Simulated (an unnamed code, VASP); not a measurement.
# Cross-check of ZrSnPN between VASP and the unnamed code

Wanted: the spread between two codes on one cell, functional and k mesh. The cell is invented: As first built, before any earlier steps moved the atoms: it takes the ZrP structure with some of its atoms replaced by other elements, volume scaled by an estimate. It may not be a known or stable phase. The cell comes out of the VASP series on this material, whose earlier steps may have relaxed, scaled or displaced it; both programs get it as it stands.

Calculated with the unnamed code; plane waves, with VASP 6.6.1 beside it; band structure at r2SCAN.

## (1) Starting point

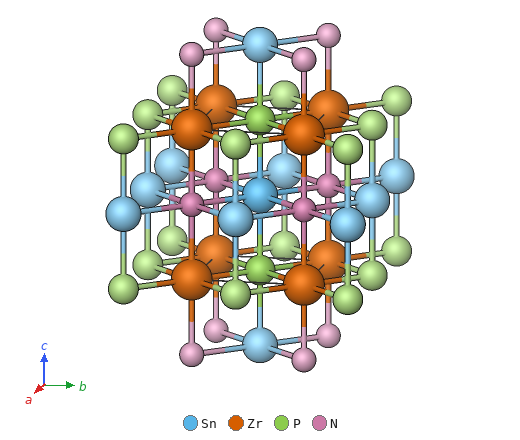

Start, viewed slightly off an axis; tin blue, zirconium orange, phosphorus green, nitrogen pink. Some periodic images of atoms are drawn too.

Coordinates:

```
Sn Zr P N
1.0
     3.69578    0.00000    0.00000
     0.00000    3.69578    0.00000
     0.00000    0.00000    4.94879
Sn Zr P N
1 1 1 1
Direct
  0.50000 0.50000 0.50000
  0.00000 0.00000 0.00000
  0.50000 0.50000 0.00000
  0.00000 0.00000 0.50000
```

## (2) VASP: band structure, r2SCAN

The same path points are solved in both programs, so levels can be compared one by one.

Lines of VASP's logs that name or quote its potential files are left out.

INCAR reads:

```
SYSTEM = ZrSnPN
PREC = Accurate
ENCUT = 520
EDIFF = 1E-06
NELM = 100
ISMEAR = 0
SIGMA = 0.05
LREAL = .FALSE.
ALGO = Normal
METAGGA = R2SCAN
LASPH = .TRUE.
NBANDS = 32
LORBIT = 11
LWAVE = .FALSE.
LCHARG = .FALSE.
KPAR = 2
```

POSCAR reads:

```
ZrSnPN
1.0
    3.6957845156      0.0000000000      0.0000000000
    0.0000000000      3.6957845156      0.0000000000
    0.0000000000      0.0000000000      4.9487861879
Sn Zr P N
1 1 1 1
Direct
    0.5000000000      0.5000000000      0.5000000000
    0.0000000000      0.0000000000      0.0000000000
    0.5000000000      0.5000000000      0.0000000000
    0.0000000000      0.0000000000      0.5000000000
```

KPOINTS reads:

```
Automatic mesh
0
Gamma
5 5 4
0 0 0
```

KPOINTS_OPT reads:

```
Line mode
16
Line-mode
Reciprocal
  0.00000000   0.00000000   0.00000000 GAMMA
  0.00000000   0.50000000   0.00000000 X

  0.00000000   0.50000000   0.00000000 X
  0.50000000   0.50000000   0.00000000 M

  0.50000000   0.50000000   0.00000000 M
  0.00000000   0.00000000   0.00000000 GAMMA

  0.00000000   0.00000000   0.00000000 GAMMA
  0.00000000   0.00000000   0.50000000 Z

  0.00000000   0.00000000   0.50000000 Z
  0.00000000   0.50000000   0.50000000 R

  0.00000000   0.50000000   0.50000000 R
  0.50000000   0.50000000   0.50000000 A

  0.50000000   0.50000000   0.50000000 A
  0.00000000   0.00000000   0.50000000 Z

  0.00000000   0.50000000   0.00000000 X
  0.00000000   0.50000000   0.50000000 R

  0.50000000   0.50000000   0.00000000 M
  0.50000000   0.50000000   0.50000000 A
```

PAW data sets: Sn_d, Zr_sv, P and N (PBE family, release 64).

Command:

```bash
$ mpirun -np 2 vasp_std
```

Numbers of over 12 decimals in the logs are rounded to 6 here.

The program printed:

```text
[banner, memory and clock lines left out]
running    2 mpi-ranks, on    1 nodes
 distrk:  each k-point on    1 cores,    2 groups
 distr:  one band on    1 cores,    1 groups

 POSCAR found type information on POSCAR SnZrP N
 POSCAR found :  4 types and       4 ions
|                                                                             |
|               ----> ADVICE to this user running VASP <----                  |
|                                                                             |
|     You enforced a specific xc type in the INCAR file but a different       |
|     [... a line on the potential file left out ...]
|     I HOPE YOU KNOW WHAT YOU ARE DOING!                                     |
|                                                                             |

 LDA part: xc-table for (None), standard interpolation
 POSCAR, INCAR and KPOINTS ok, starting setup
 FFT: planning ... GRIDC
 FFT: planning ... GRID_SOFT
 FFT: planning ... GRID
 WAVECAR not read
 entering main loop
       N       E                     dE             d eps       ncg     rms          rms(c)
DAV:   1     0.307934106028E+03    0.30793E+03   -0.17437E+04  1264   0.149E+03
DAV:   2    -0.373078897860E+02   -0.34524E+03   -0.32316E+03  1240   0.455E+02
DAV:   3    -0.783942981109E+02   -0.41086E+02   -0.40038E+02  1384   0.120E+02
DAV:   4    -0.807754454485E+02   -0.23811E+01   -0.23571E+01  1800   0.271E+01
DAV:   5    -0.808211031908E+02   -0.45658E-01   -0.45640E-01  1336   0.341E+00    0.177E+01
DAV:   6    -0.667884542957E+02    0.14033E+02   -0.11901E+01  1584   0.244E+01    0.746E+00
DAV:   7    -0.667704027563E+02    0.18052E-01   -0.19254E+00  1408   0.639E+00    0.430E+00
DAV:   8    -0.667482632773E+02    0.22139E-01   -0.39760E-01  1328   0.319E+00    0.172E+00
DAV:   9    -0.667542037499E+02   -0.59405E-02   -0.43982E-02  1344   0.114E+00    0.928E-01
DAV:  10    -0.667579545555E+02   -0.37508E-02   -0.67461E-03  1368   0.557E-01    0.191E-01
DAV:  11    -0.667579135651E+02    0.40990E-04   -0.46246E-04  1720   0.119E-01    0.874E-02
DAV:  12    -0.667580848636E+02   -0.17130E-03   -0.27191E-04  1264   0.107E-01    0.176E-02
DAV:  13    -0.667580811238E+02    0.37398E-05   -0.10696E-05  1600   0.218E-02    0.997E-03
DAV:  14    -0.667580809244E+02    0.19942E-06   -0.35135E-06  1160   0.109E-02
   1 F= -.66758081E+02 E0= -.66757614E+02  d E =-.933197E-03
 Start KPOINTS_OPT (optional k-point list driver)
k-point batch [1-18\144]
       N       E                     dE             ncg
DAV:   1     0.235556986971E+04   -0.70774E+04     1240
DAV:   2    -0.402169809812E+04   -0.63773E+04     1184
DAV:   3    -0.475881361170E+04   -0.73712E+03     1360
DAV:   4    -0.480070592952E+04   -0.41892E+02     1808
DAV:   5    -0.480169774931E+04   -0.99182E+00     1456
DAV:   6    -0.480173578078E+04   -0.38031E-01     1728
DAV:   7    -0.480173618043E+04   -0.39966E-03     1464
DAV:   8    -0.480173618625E+04   -0.58187E-05     1536
DAV:   9    -0.480173618638E+04   -0.12895E-06      960
[...]
k-point batch [127-144\144]
       N       E                     dE             ncg
DAV:   1     0.214713167740E+04   -0.22857E+05     1288
DAV:   2    -0.412161760442E+04   -0.62687E+04     1168
DAV:   3    -0.485753580525E+04   -0.73592E+03     1416
DAV:   4    -0.489734917566E+04   -0.39813E+02     1760
DAV:   5    -0.489801896220E+04   -0.66979E+00     1552
DAV:   6    -0.489803541228E+04   -0.16450E-01     1648
DAV:   7    -0.489803585567E+04   -0.44340E-03     1576
DAV:   8    -0.489803586091E+04   -0.52321E-05     1472
DAV:   9    -0.489803586101E+04   -0.10507E-06     1048
```

OUTCAR, selected parts (step 2):

```text
ion  position               nearest neighbor table
   1  0.500  0.500  0.500-   3 2.47   3 2.47   4 2.61   4 2.61   4 2.61   4 2.61   2 3.60   2 3.60
                             2 3.60   2 3.60   2 3.60   2 3.60   2 3.60   2 3.60
   2  0.000  0.000  0.000-   4 2.47   4 2.47   3 2.61   3 2.61   3 2.61   3 2.61   1 3.60   1 3.60
                             1 3.60   1 3.60   1 3.60   1 3.60   1 3.60   1 3.60
   3  0.500  0.500  0.000-   1 2.47   1 2.47   2 2.61   2 2.61   2 2.61   2 2.61
   4  0.000  0.000  0.500-   2 2.47   2 2.47   1 2.61   1 2.61   1 2.61   1 2.61

  LATTYP: Found a simple tetragonal cell.
 ALAT       =     3.6957845156
 C/A-ratio  =     1.3390353704

 Subroutine GETGRP returns: Found 16 space group operations
 (whereof 16 operations were pure point group operations)

The static configuration has the point symmetry D_4h.

 Found     18 irreducible k-points:

   k-points           NKPTS =     18   k-points in BZ     NKDIM =     18   number of bands    NBANDS=     32

   dimension x,y,z NGX =    28 NGY =   28 NGZ =   40
   dimension x,y,z NGXF=    56 NGYF=   56 NGZF=   80

   ENCUT  =  520.0 eV  38.22 Ry    6.18 a.u.   6.87  6.87  9.20*2*pi/ulx,y,z

   NELECT =      36.0000    total number of electrons

 k-points in reciprocal lattice and weights: Automatic mesh
   0.00000000  0.00000000  0.00000000       0.010
   0.20000000  0.00000000  0.00000000       0.040
   0.40000000  0.00000000  0.00000000       0.040
   0.20000000  0.20000000  0.00000000       0.040
   0.40000000  0.20000000  0.00000000       0.080
   0.40000000  0.40000000  0.00000000       0.040
   0.00000000  0.00000000  0.25000000       0.020
   0.20000000  0.00000000  0.25000000       0.080
   0.40000000  0.00000000  0.25000000       0.080
[...]
0.40000000  0.20000000  0.50000000       0.080
   0.40000000  0.40000000  0.50000000       0.040

 average (electrostatic) potential at core
       1-103.3317       2 -80.7195       3 -82.3499       4 -61.9185

 E-fermi :   9.5044

 k-point     1 :       0.0000    0.0000    0.0000
  band No.  band energies     occupation
    ...
     15       6.0682      2.00000
     16       7.0994      2.00000
     17       7.8548      2.00000
     18       8.2659      2.00000
     19       8.2659      2.00000
     20       9.5930      0.01219
     21      10.4071      0.00000
     22      10.4071      0.00000
     23      12.2393      0.00000
     24      14.5479      0.00000
    ...

 k-point     2 :       0.2000    0.0000    0.0000
  band No.  band energies     occupation
    ...
     15       5.7599      2.00000
     16       7.3463      2.00000
     17       7.5104      2.00000
     18       8.1221      2.00000
     19       8.8064      2.00000
     20      10.5714      0.00000
     21      10.7074      0.00000
     22      11.9262      0.00000
     23      12.6630      0.00000
     24      14.6563      0.00000
    ...

 k-point     3 :       0.4000    0.0000    0.0000
  band No.  band energies     occupation
    ...
     13       3.1849      2.00000
     14       3.7545      2.00000
     15       4.9886      2.00000
     16       7.0230      2.00000
     17       7.5788      2.00000
     18       9.7406      0.00000
     19      10.8767      0.00000
     20      10.9685      0.00000
     21      11.4079      0.00000
     22      11.9304      0.00000
    ...

  Total        0.7203897      0.7203897      0.6438025      0.0000000      0.0000000      0.0000000
  in kB       17.0752109     17.0752109     15.2598851      0.0000000      0.0000000      0.0000000
  external PRESSURE =      16.4701023 kB  Pullay stress =       0.0000000 kB

  energy-cutoff  :      520.00
  volume of cell :       67.59
      direct lattice vectors                 reciprocal lattice vectors
     3.695784516  0.000000000  0.000000000     0.270578546  0.000000000  0.000000000
     0.000000000  3.695784516  0.000000000     0.000000000  0.270578546  0.000000000
     0.000000000  0.000000000  4.948786188     0.000000000  0.000000000  0.202069752

 POSITION                                       TOTAL-FORCE (eV/Angst)
 -----------------------------------------------------------------------------------
      1.84789      1.84789      2.47439         0.000000      0.000000      0.000000
      0.00000      0.00000      0.00000         0.000000      0.000000      0.000000
      1.84789      1.84789      0.00000         0.000000      0.000000      0.000000
      0.00000      0.00000      2.47439         0.000000      0.000000      0.000000
 -----------------------------------------------------------------------------------
    total drift:                                0.000000      0.000000      0.000000

  FREE ENERGIE OF THE ION-ELECTRON SYSTEM (eV)
  ---------------------------------------------------
  free  energy   TOTEN  =       -66.7580809244 eV

  energy  without entropy=      -66.7571477273  energy(sigma->0) =      -66.75761433

 total charge
# of ion       s       p       d       tot
------------------------------------------
    1        1.257   0.919  10.080  12.256
    2        2.154   5.996   1.487   9.637
    3        1.039   1.614   0.000   2.653
    4        1.287   2.256   0.000   3.543
--------------------------------------------------
tot          5.737  10.785  11.567  28.090

[... 3 further parts left out ...]
```

The run ends at a pressure of 1.65 GPa.

## (3) the unnamed code: band structure, r2SCAN

The unnamed code runs on its default PAW (the set named soft_2) files.

The same cell, functional, mesh and smearing now go to the unnamed code, which takes its cutoff from its data sets.

input.yaml reads:

```yaml
crystal:
  lattice:
    - [3.6957845156, 0.0, 0.0]
    - [0.0, 3.6957845156, 0.0]
    - [0.0, 0.0, 4.9487861879]
  atoms:
    - { symbol: Sn, position: [0.5, 0.5, 0.5] }
    - { symbol: Zr, position: [0.0, 0.0, 0.0] }
    - { symbol: P, position: [0.5, 0.5, 0.0] }
    - { symbol: "N", position: [0.0, 0.0, 0.5] }
hamiltonian:
  xc: r2scan
  pseudopotentials: { kind: paw }
kpoints:
  mp_grid: { grid: [5, 5, 4] }
  band_path:
    path:
      - [0.0, 0.0, 0.0]
      - [0.0, 0.13333, 0.0]
      - [0.0, 0.3, 0.0]
      - [0.0, 0.46667, 0.0]
      - [0.1, 0.5, 0.0]
      - [0.26667, 0.5, 0.0]
      - [0.43333, 0.5, 0.0]
      - [0.43333, 0.43333, 0.0]
      - [0.26667, 0.26667, 0.0]
      - [0.1, 0.1, 0.0]
      - [0.0, 0.0, 0.03333]
      - [0.0, 0.0, 0.2]
      - [0.0, 0.0, 0.36667]
      - [0.0, 0.0, 0.5]
      - [0.0, 0.16667, 0.5]
      - [0.0, 0.3, 0.5]
      - [0.0, 0.46667, 0.5]
      - [0.1, 0.5, 0.5]
      - [0.26667, 0.5, 0.5]
      - [0.43333, 0.5, 0.5]
      - [0.43333, 0.43333, 0.5]
      - [0.26667, 0.26667, 0.5]
      - [0.1, 0.1, 0.5]
      - [0.0, 0.5, 0.03333]
      - [0.0, 0.5, 0.2]
      - [0.0, 0.5, 0.36667]
      - [0.5, 0.5, 0.0]
      - [0.5, 0.5, 0.16667]
      - [0.5, 0.5, 0.33333]
      - [0.5, 0.5, 0.5]
    npoints: 1
scf:
  occupations: { method: gaussian, width: 0.05 }
  n_extra_bands: 8
output:
  forces: true
  stress: true
  eigenvalues: true
  write_density: true
  write_potential: true
  elf: true
  volumetric_format: npy
```

Command:

```bash
$ dft run input.yaml --threads 2 --pin off --max-ram 4608MiB --backend cpu --events-out ev --progress --plain --runs-dir out
```

The program printed:

```text
scf.n_extra_bands = 8 over 18 filled bands (N_el = 36.0): the run solves 26 bands
Engine: dft, x86_64-unknown-linux-gnu
Pseudopotentials: kind: paw
Pseudopotential: Sn, paw, valence charge 14, recommended cutoff 500 eV (meta_gga), Sn.paw
Pseudopotential: Zr, paw, valence charge 12, recommended cutoff 500 eV (meta_gga), Zr.paw
Pseudopotential: P, paw, valence charge 5, recommended cutoff 500 eV (meta_gga), P.paw
Pseudopotential: N, paw, valence charge 5, recommended cutoff 500 eV (meta_gga), N.paw
Functional definition: r2SCAN
  parameter k0 = 0.174
  parameter k1 = 0.065
  parameter a1 = 4.9479
  exchange = r2scan_x(k0 = k0, k1 = k1, a1 = a1)
  correlation = r2scan_c
Crystal: 4 atoms, lattice volume = 67.595 Å³
Basis set: ecut = 500 eV, 1715 PW (Γ), exchange–correlation on 108×108×160 points (64 copies of the dense FFT grid, shifted against one another)
Bands: 26, of which v1, the nominal top of the filled ones, is band 18 counted from 1 (17 counted from 0)
Symmetry: 16 space group operations
Space group: P4/mmm (ITA 123), of the structure as read, at distance tolerance 4.1e-5 Å
k-points: 18 of 100
Non-local potential: Sn, projectors of the file, l = 0: 2, l = 1: 2, l = 2: 2, l = 3: 2
Non-local potential: Zr, projectors of the file, l = 0: 3, l = 1: 2, l = 2: 2, l = 3: 2
Non-local potential: P, projectors of the file, l = 0: 2, l = 1: 2, l = 2: 2
Non-local potential: N, projectors of the file, l = 0: 2, l = 1: 2, l = 2: 1
PAW form: soft (Blöchl's): semilocal exchange-correlation on the pseudo side does not see the compensation charge
PAW frozen core: Sn, regenerated for the run's functional (the file was generated under x = pbe(κ = 0.804, μ = 0.219515), c = pbe(β = 0.066725))
PAW frozen core: Zr, regenerated for the run's functional (the file was generated under x = pbe(κ = 0.804, μ = 0.219515), c = pbe(β = 0.066725))
PAW frozen core: P, regenerated for the run's functional (the file was generated under x = pbe(κ = 0.804, μ = 0.219515), c = pbe(β = 0.066725))
PAW frozen core: N, regenerated for the run's functional (the file was generated under x = pbe(κ = 0.804, μ = 0.219515), c = pbe(β = 0.066725))
PAW one-centre angular grid: Sn, 590 points (default); XC on 249 of its mesh's 2787 points in the sphere
PAW one-centre angular grid: Zr, 590 points (default); XC on 160 Gauss nodes
PAW one-centre angular grid: P, 302 points (default); XC on 160 Gauss nodes
PAW one-centre angular grid: N, 302 points (default); XC on 160 Gauss nodes
Initial density: superposition of atomic densities (neutral atoms: chi_scale 0, normalization atom), corrected by the library's trained network
Initial wavefunctions: pseudopotential atomic-orbital guess
Functional: x = r2scan, c = r2scan; τ floored in thin density (d = 2e-4 eV/Å³)
SCF iter   1: F=—  HF=-11378.676480 eV  |F-HF|=—  |Δ(HF+E_count)|=         —  Δρ=9.55e-3  dr2=9.85e-2  dr2_τ=5.20e-2  ethr=1.77e-3  ⟨swp⟩=6.4  Hψ=2478  notcnv=0
preconditioner: auto → Resta (q_TF=auto, 2.456 Å⁻¹)  ε∞=3.4  [insulator: Δε(μ)=0.135 eV  Ē_g=15.573 eV  σ=0.050 eV  W_gap=0.75  n_scr=18 (ndim 8)  ℏωp=23.9 eV  f_vac=0.000  D(μ)=0.73/eV (n_scr^D=2)  ε∞_Penn≈3.4]
SCF iter   2: F=—  HF=-11378.728335 eV  |F-HF|=—  |Δ(HF+E_count)|=   5.19e-2  Δρ=4.98e-3  dr2=9.28e-3  dr2_τ=2.91e-3  ethr=2.74e-4  ⟨swp⟩=3.8  Hψ=1051  notcnv=0  defer=51
SCF iter   3: F=—  HF=-11378.728969 eV  |F-HF|=—  |Δ(HF+E_count)|=   6.34e-4  Δρ=2.09e-3  dr2=2.89e-3  dr2_τ=3.60e-4  ethr=2.58e-5  ⟨swp⟩=2.0  Hψ=630  notcnv=0  defer=51
SCF iter   4: F=—  HF=-11378.729072 eV  |F-HF|=—  |Δ(HF+E_count)|=   1.03e-4  Δρ=9.59e-4  dr2=4.55e-4  dr2_τ=6.47e-5  ethr=8.02e-6  ⟨swp⟩=2.1  Hψ=542  notcnv=0  defer=51
SCF iter   5: F=—  HF=-11378.729113 eV  |F-HF|=—  |Δ(HF+E_count)|=   4.08e-5  Δρ=1.80e-4  dr2=2.41e-5  dr2_τ=1.67e-6  ethr=1.26e-6  ⟨swp⟩=2.3  Hψ=552  notcnv=0  defer=51
SCF iter   6: F=—  HF=-11378.729118 eV  |F-HF|=—  |Δ(HF+E_count)|=   5.23e-6  Δρ=5.99e-5  dr2=3.46e-6  dr2_τ=3.29e-7  ethr=6.70e-8  ⟨swp⟩=2.7  Hψ=623  notcnv=0  defer=51
SCF iter   7: F=—  HF=-11378.729118 eV  |F-HF|=—  |Δ(HF+E_count)|=   3.19e-7  Δρ=2.65e-5  dr2=7.26e-7  dr2_τ=1.96e-8  ethr=9.61e-9  ⟨swp⟩=2.1  Hψ=507  notcnv=0  defer=51
SCF iter   8: F=-11378.729118 eV  HF=-11378.729118 eV  |F-HF|=4.03e-8  |Δ(HF+E_count)|=   9.48e-8  Δρ=7.42e-6  dr2=5.42e-8  dr2_τ=1.48e-9  ethr=2.78e-10  ⟨swp⟩=15.2  Hψ=3808  notcnv=0
SCF 1 converged in 8 iterations: F = -11378.729118 eV  dr2 = 5.42e-8
  greatest PAW one-centre occupation: 0.993 electrons in one spin orbital (limit 2), on the Sn atom at site 0 (counted from 0), in its partial waves of l = 2
NSCF: frozen V_eff on 30 k-points
SCF converged after 8 iterations
Free energy (F): -11378.729118 eV
Harris-Foulkes:  -11378.729118 eV  (|F-HF|=4.03e-8)
Internal energy: -11378.728172 eV  (E = F + TS)
E sigma→0 (E₀):  -11378.728645 eV
Entropy (-TS):   -0.000946 eV (-0.236 meV/atom)
Fermi energy:    12.943923 eV
--- Per-component energies (eV) ---
  E_band       = -147.206415
  E_kinetic    = 718.027041
  E_local      = -1601.916551  (includes V_loc(G=0)·N_el)
  E_nonlocal   = 124.544880
  E_hartree    = 760.780538
  E_xc         = -650.636845
  E_vxc        = -467.634540  (∫ρ·V_xc dr)
  E_paw        = -7832.485272  (= ΣΔE_a)
  E_vpaw       = -468.459703  (= ΣTr[D̂ρ^β])
  E_aug_tail   = 0.000025  (compensation charges beyond the density's cutoff)
  E_vtau       = 26.671304  (kinetic-family band-sum trace: ∫τ·v_τ [+ j·A + Jᵃ·Aᵃ] dr)
  E_ewald      = -2897.492159
  E_core_change = 0.450171  (= ΣΔE_core)
  E_smearing   = -0.000946  (= −TS)
  E_closure    = 0.000000  (closes the sum)
  Σ components = -11378.729118   (vs F -11378.729118, Δ=0.00e0)
--- Forces (eV/Å), atoms counted from 1 ---
  atom   1  Sn     0.00000000     0.00000000     0.00000000
  atom   2  Zr     0.00000000     0.00000000     0.00000000
  atom   3  P      0.00000000     0.00000000     0.00000000
  atom   4  N     -0.00000000    -0.00000000     0.00000000
  max |Σ_I F_I| component: 6.88e-29 eV/Å
--- Stress (GPa, compression-positive) ---
        1.693366       0.000000       0.000000
        0.000000       1.693366       0.000000
        0.000000       0.000000       1.568087
  P = ⅓ Tr σ = 1.6516 GPa (16.516 kbar)
--- Band table (eV; the first three rows and the last of 18) ---
  k-point 0: bands = [... 14 lower, 9.5139, 10.5396, 11.3002, 11.7127, 11.7127, 13.0278, 13.8472, 13.8472, ... 4 higher]
  k-point 1: bands = [... 14 lower, 9.5282, 10.5693, 11.3940, 11.3940, 11.8190, 13.0290, 14.4990, 14.4990, ... 4 higher]
  k-point 2: bands = [... 14 lower, 9.5334, 10.5998, 11.1896, 11.1896, 13.0301, 14.9321, 14.9884, 15.0789, ... 4 higher]
  k-point 17: bands = [... 14 lower, 8.4014, 8.9791, 9.0924, 13.7679, 14.1196, 14.7477, 15.6964, 16.2442, ... 4 higher]
```

Wall time 3.7 s (2 threads of Intel Xeon Platinum 8375C at 2.90GHz (Ice Lake), shared host); peak memory 0.57 GiB; 7.1 s of CPU time.

## (4) Comparison

Known differences besides the PAW data sets themselves: VASP keeps PBE cores, the unnamed code makes them for the functional; the cutoff is 500 eV in the unnamed code and 520 eV in VASP. Total energies have different zeros and are not compared.

Both answers:

| quantity | unnamed code | VASP | difference |
| --- | --- | --- | --- |
| pressure (GPa) | 1.65 | 1.65 | 0.00 |

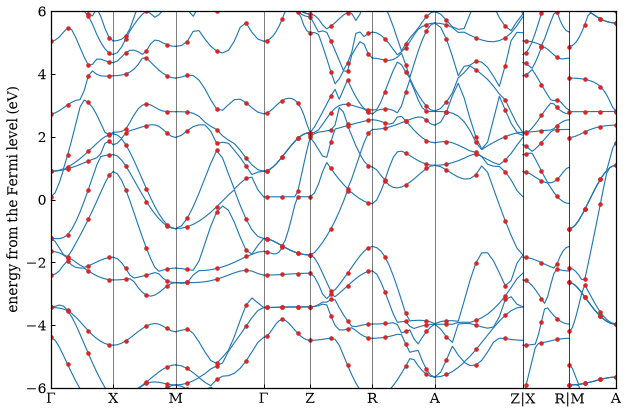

Bands from VASP (lines) and levels from the unnamed code (dots). Dots without a line are higher empty bands that the VASP plot leaves out.

Levels from 3 eV below to 2 eV above the Fermi level differ by 4 meV r.m.s. and 10 meV at most; each VASP level is matched to the nearest of the unnamed code, which flatters the figure a little. The unnamed code's pressure holds a Pulay correction of 0.04 GPa; VASP's holds none.

## (5) Results

```json
{
 "r.m.s. difference of levels near the Fermi level (band structure, r2SCAN)": "4.2 meV"
}
```

In words: The r.m.s. difference of levels near the Fermi level is 4.2 meV (band structure, r2SCAN), within the 80 meV picked in this series as the mark of a large difference. Differences of this kind measure data sets and numerical settings, not the functional's error against experiment.

[Lines on the potential files, build, host, timing and source positions are cut from VASP's logs without a mark.]

[Logs are printed without paths, hosts, clocks, repeated set-up lines and the standing remarks that a program may print on its own settings, such as how far it seeks lower states.]

[Hosts, paths, dates, database ids (printed as entryN), source tags and the programs' standing remarks are cut or masked in the printed files.]
